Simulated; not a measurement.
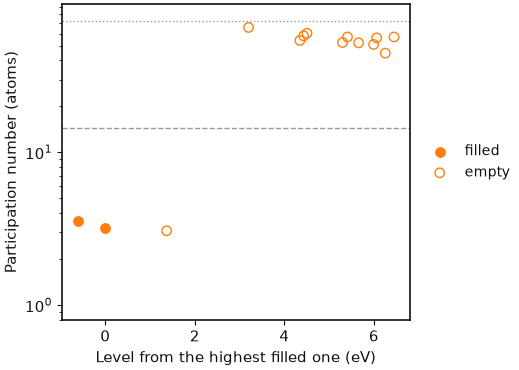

Levels near the gap of a 72-atom cell against the number of atoms over which each spreads (dotted: all atoms; dashed: a fifth of them). Host MgF₂ with Si on a site of F.

Structure: Mg24F47Si (defect cell), 72 atoms in the cell, cell charge −1 e.

Method: DFT, HSE06, PAW, plane waves, one k point, (0.25, 0.25, 0.25), 420 eV cutoff.

Which of these levels are localised (under the dashed line)?

Answer. 3 of the 14 levels shown spread over less than a fifth of the cell: −0.62 eV (filled, over about 4 atoms, mostly Si), 0.00 eV (filled, over about 3 atoms, mostly Si) and 1.37 eV (empty, over about 3 atoms, mostly Si).

How far apart are the highest filled and the lowest empty level?

Answer. The lowest empty level lies 1.37 eV above the highest filled one.

One k point in a finite cell, so levels carry errors of tenths of an eV.

Time and hardware: a run of the HSE06 single point behind this (72 atoms in its input) took 14 s (wall time) on one NVIDIA GB200 GPU, with 8 threads of Arm Neoverse V2. The host was shared with other jobs. The program was a development build.
